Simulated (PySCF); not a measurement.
**C5H8FPSi: runs on many settings**

Which settings matter for C5H8FPSi (`Cc1[pH]cc(F)c1[SiH3]`), and how do bad ones show?

The runs use PySCF 2.14.0, with density-fitted response routines of our own; the level of theory stands in each step. All values are computed, except where a source is named. Atoms count from 0, in the outputs and in this text.

## Step 1: The molecule as given

16 atoms, charge 0, multiplicity 1; geometry from: GFN2-xTB.

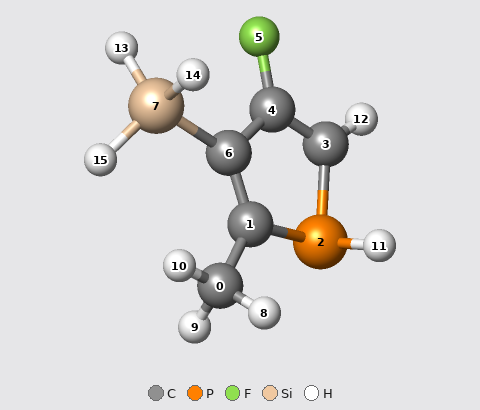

The starting geometry (carbon grey, phosphorus orange, fluorine green, silicon light orange, hydrogen white), atoms numbered.

## Step 2: Nuclear shieldings: PBE0/6-311G**

What the job is given:

```
{"job": {"kind": "nmr", "xc": "PBE0", "basis": "6-311G**", "pop": false}, "charge": 0, "multiplicity": 1}
C     -0.799524     1.805629    -0.745022
C      0.176565     0.816101    -0.209073
P      1.943165     1.255622    -0.015054
C      2.288610    -0.428298     0.518841
C      1.130953    -1.091335     0.670209
F      1.063668    -2.348663     1.146906
C     -0.085220    -0.424642     0.263078
Si    -1.728124    -1.344562     0.374986
H     -0.503045     2.130160    -1.742427
H     -0.823236     2.689970    -0.107958
H     -1.798040     1.380055    -0.796964
H      2.266521     1.080131    -1.363815
H      3.260410    -0.795693     0.795071
H     -1.710786    -2.180399     1.571950
H     -1.865041    -2.157527    -0.836685
H     -2.824473    -0.377605     0.464547
```

With the program's defaults for keys left out, this is: GIAO PBE0/6-311G** NMR shielding, non-relativistic, gas phase.

Launch:

```sh
> OMP_NUM_THREADS=1 python probes_run.py task.json out
```

One launch serves the whole session: the jobs run in the order shown.

What it wrote:

```text
coarse grid: 14728 points
cycle   1  E = -925.4311909110  dE =  1.097e+00  |g| = 5.595e-01  |ddm| = 3.424e+00
cycle   2  E = -925.4073618840  dE =  2.383e-02  |g| = 6.631e-01  |ddm| = 1.004e+00
cycle   3  E = -925.4898486151  dE = -8.249e-02  |g| = 7.284e-02  |ddm| = 5.788e-01
cycle   4  E = -925.4904498828  dE = -6.013e-04  |g| = 4.400e-02  |ddm| = 8.659e-02
cycle   5  E = -925.4909335739  dE = -4.837e-04  |g| = 1.194e-02  |ddm| = 5.260e-02
cycle   6  E = -925.4909686303  dE = -3.506e-05  |g| = 3.863e-03  |ddm| = 1.551e-02
cycle   7  E = -925.4909718843  dE = -3.254e-06  |g| = 9.636e-04  |ddm| = 3.938e-03
final grid: 134472 points
cycle   8  E = -925.4944531631  dE = -3.499e-05  |g| = 8.521e-03  |ddm| = 3.383e-02
cycle   9  E = -925.4944374773  dE =  1.569e-05  |g| = 1.164e-02  |ddm| = 1.876e-02
cycle  10  E = -925.4944703827  dE = -3.291e-05  |g| = 1.474e-03  |ddm| = 1.245e-02
cycle  11  E = -925.4944708239  dE = -4.412e-07  |g| = 3.258e-04  |ddm| = 1.509e-03
cycle  12  E = -925.4944708449  dE = -2.108e-08  |g| = 1.615e-04  |ddm| = 3.715e-04
cycle  13  E = -925.4944708507  dE = -5.708e-09  |g| = 3.514e-05  |ddm| = 1.683e-04
cycle  14  E = -925.4944708510  dE = -3.256e-10  |g| = 8.540e-06  |ddm| = 6.082e-05
converged SCF energy = -925.4944708510

GIAO shielding tensors (ppm)
atom      isotropic    diamagn.    paramagn.     s11        s22        s33       span
  0 C      167.705     243.331     -75.627    150.219    164.028    188.868     38.649
  1 C       18.609     261.074    -242.465    -86.425    -12.343    154.596    241.020
  2 P      387.775     966.735    -578.960    307.497    392.660    463.168    155.671
  3 C       87.466     262.494    -175.028     10.133     92.981    159.284    149.151
  4 C       16.257     250.178    -233.921    -70.299     52.106     66.963    137.262
  5 F      268.212     471.139    -202.927    142.279    302.484    359.871    217.592
  6 C       53.564     257.964    -204.400    -29.989     48.447    142.235    172.224
  7 Si     443.349     880.370    -437.021    429.265    438.500    462.282     33.017
  8 H       29.642      29.420       0.222     25.152     28.719     35.055      9.903
  9 H       29.607      29.062       0.545     25.282     28.045     35.495     10.214
 10 H       29.381      30.876      -1.494     23.916     30.241     33.987     10.072
 11 H       27.030      29.796      -2.766     22.545     25.116     33.429     10.884
 12 H       26.448      30.988      -4.540     23.810     26.850     28.685      4.875
 13 H       27.493      29.629      -2.135     23.583     26.750     32.146      8.563
 14 H       27.592      29.584      -1.991     24.615     25.183     32.978      8.364
 15 H       27.482      30.121      -2.639     23.534     27.383     31.530      7.996
```

Run time: 3.8 min. Hardware: 1 thread of Intel Xeon at 2.50GHz, shared host; peak memory 0.78 GiB.

The references, computed at this level on geometries of the same kind, shield at (ppm): ¹H TMS 32.08, ¹³C TMS 190.4, ²⁹Si TMS 353.3, ¹⁹F CFCl3 166.6, ³¹P PH3 611.3. Their shielding less the atom's gives the shift. The references are single molecules in the gas phase, so shifts against H2O, NH3, PH3, H3PO4 or CFCl3 are not on the usual liquid scales and can be off by tens of ppm. Atoms listed in one row are averaged.

| atoms | environment | σ (ppm) | δ (ppm) |
| --- | --- | --- | --- |
| C4 | aromatic carbon bearing fluorine | 16.3 | 174.1 |
| C1 | substituted aromatic carbon | 18.6 | 171.8 |
| C6 | substituted aromatic carbon | 53.6 | 136.8 |
| C3 | aromatic CH | 87.5 | 102.9 |
| C0 | methyl carbon on an aromatic ring | 167.7 | 22.7 |
| H12 | hydrogen on an aromatic CH | 26.45 | 5.63 |
| H11 | hydrogen on a phosphorus bonded to 2 C, in a 5-membered ring | 27.03 | 5.05 |
| H13, H14, H15 | hydrogen on a silicon bonded to C | 27.52 | 4.56 |
| H8, H9, H10 | hydrogen on a methyl carbon on an aromatic ring | 29.54 | 2.54 |
| P2 | phosphorus bonded to 2 C, H, in a 5-membered ring | 387.8 | 223.5 |
| F5 | aryl fluorine | 268.2 | -101.7 |
| Si7 | silicon bonded to C, 3 H | 443.3 | -90.0 |

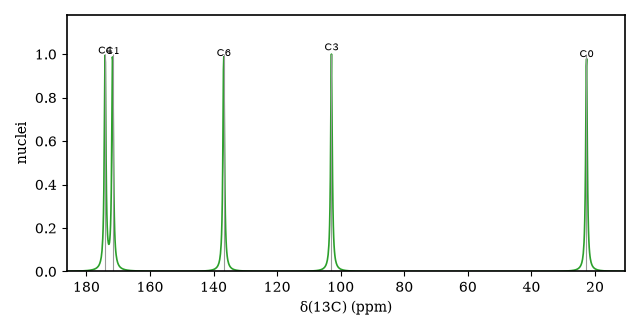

¹³C lines at the computed shifts, without couplings. Lines are broadened to a width of 0.61 ppm (Lorentzian).

Ring of atoms C1, P2, C3, C4, C6: NICS(0) -5.5, NICS(1) -5.0, NICS(1)zz -9.0 ppm (means of both faces).

The fields below are evaluated on a grid from the run's orbitals.

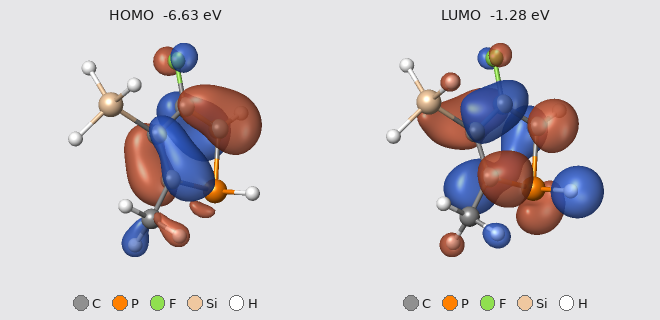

Frontier orbitals at PBE0/6-311G**; each surface holds 70 % of the orbital's density, blue and red mark the sign.

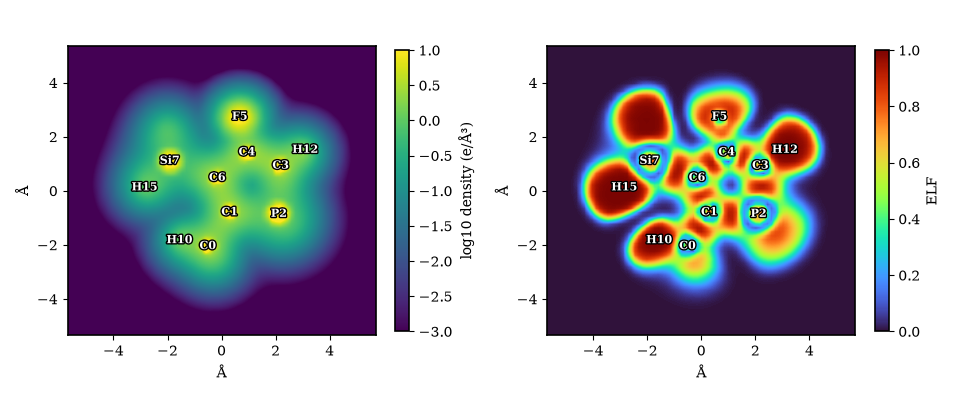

Density (left) and ELF (right) in a plane through or near 11 of the atoms.

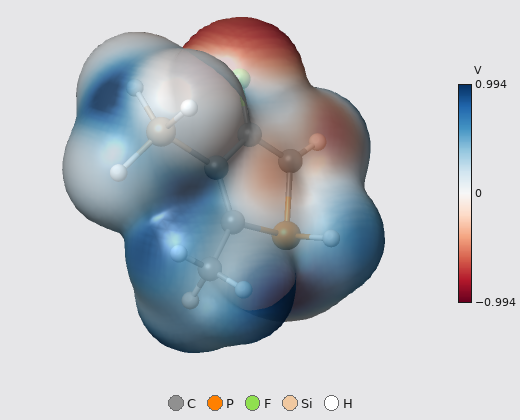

Electrostatic potential on the surface of density 0.002 e/bohr³; red is low, blue high. It runs from -0.75 V near F5 to 0.99 V near H12.

## Step 3: Excited states and response: PBE0/def2-SVPD

The job, as its differences from that of step 2:

```diff
@@ -1,2 +1,2 @@
-{"job": {"kind": "nmr", "xc": "PBE0", "basis": "6-311G**", "pop": false}, "charge": 0, "multiplicity": 1}
+{"job": {"kind": "uv", "xc": "PBE0", "basis": "def2-SVPD", "nstates": 3, "ntriplets": 2, "tda": true, "scf": {"guess": "atom", "conv": 1e-06}}, "charge": 0, "multiplicity": 1}
 C     -0.799524     1.805629    -0.745022
```

Level: TDA PBE0/def2-SVPD, vertical, gas phase, core orbitals frozen in the response.

What it wrote:

```text
final grid: 134472 points
cycle   1  E = -924.7011302454  dE =  2.393e+00  |g| = 1.072e+00  |ddm| = 8.901e+00
cycle   2  E = -924.4057330680  dE =  2.954e-01  |g| = 1.428e+00  |ddm| = 5.043e+00
cycle   3  E = -925.0031525298  dE = -5.974e-01  |g| = 2.293e-01  |ddm| = 3.604e+00
cycle   4  E = -925.0134788918  dE = -1.033e-02  |g| = 1.282e-01  |ddm| = 9.102e-01
cycle   5  E = -925.0174358451  dE = -3.957e-03  |g| = 3.685e-02  |ddm| = 3.435e-01
cycle   6  E = -925.0177828109  dE = -3.470e-04  |g| = 9.130e-03  |ddm| = 8.427e-02
cycle   7  E = -925.0178010760  dE = -1.827e-05  |g| = 2.648e-03  |ddm| = 2.173e-02
cycle   8  E = -925.0178025497  dE = -1.474e-06  |g| = 7.739e-04  |ddm| = 6.542e-03
cycle   9  E = -925.0178026823  dE = -1.326e-07  |g| = 4.725e-04  |ddm| = 3.115e-03
converged SCF energy = -925.0178026823

Static polarisability (au): isotropic 109.358, principal 77.365 113.376 137.333

Singlet excitations
state   eV       nm        f      main configurations
  1   4.7231    262.5   0.06037   H->L 0.90
  2   5.1989    238.5   0.11407   H-1->L 0.85
  3   5.7475    215.7   0.00177   H->L+1 0.54, H->L+2 0.42

Triplet excitations (Tamm-Dancoff, eV): 2.9330 4.1235
```

Run time: 3.2 min. Hardware: 1 thread of Intel Xeon at 2.50GHz, shared host; peak memory 1 GiB.

The orbitals next to the gap, with their largest atomic shares:

| orbital | eV | atoms |
| --- | --- | --- |
| HOMO−3 | -9.54 | P2 16 %, C3 16 %, Si7 10 % |
| HOMO−2 | -8.85 | C6 20 %, P2 14 %, C1 14 % |
| HOMO−1 | -7.51 | P2 48 %, C6 14 %, C1 11 % |
| HOMO | -6.73 | C3 29 %, C1 19 %, C4 16 % |
| LUMO | -1.38 | C1 23 %, C6 16 %, P2 13 % |
| LUMO+1 | 0.30 | P2 26 %, C0 14 %, Si7 12 % |
| LUMO+2 | 0.36 | P2 25 %, Si7 17 %, C3 11 % |

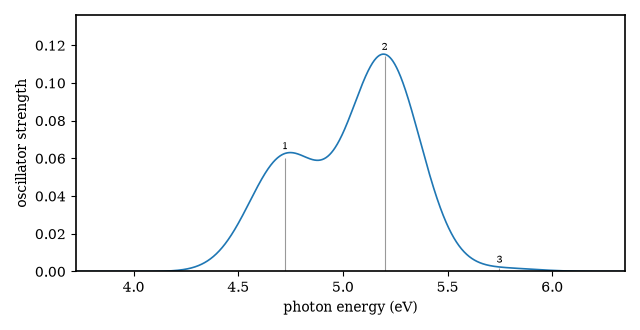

Absorption spectrum from the 3 singlet states computed; above the last one it falls off for lack of states. Lines are broadened to a width of 0.40 eV (Gaussian).

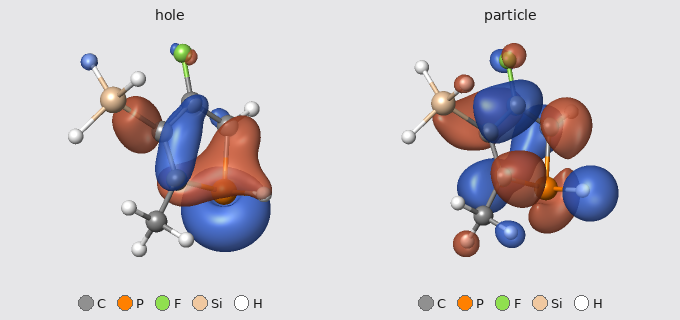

Leading natural transition orbitals of singlet state 2: the electron leaves the hole (left) for the particle orbital (right).

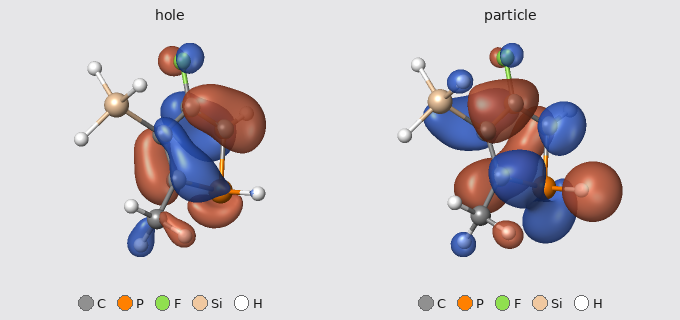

Leading natural transition orbitals of singlet state 1: the electron leaves the hole (left) for the particle orbital (right).

Ground-state properties from the same run:

| property | computed |
| --- | --- |
| dipole moment (D) | 1.81 |
| polarisability (Å³) | 16.21 |
| HOMO–LUMO gap (eV) | 5.35 |
| −ε(HOMO) (eV) | 6.73 |

[end of part 1 of 2]
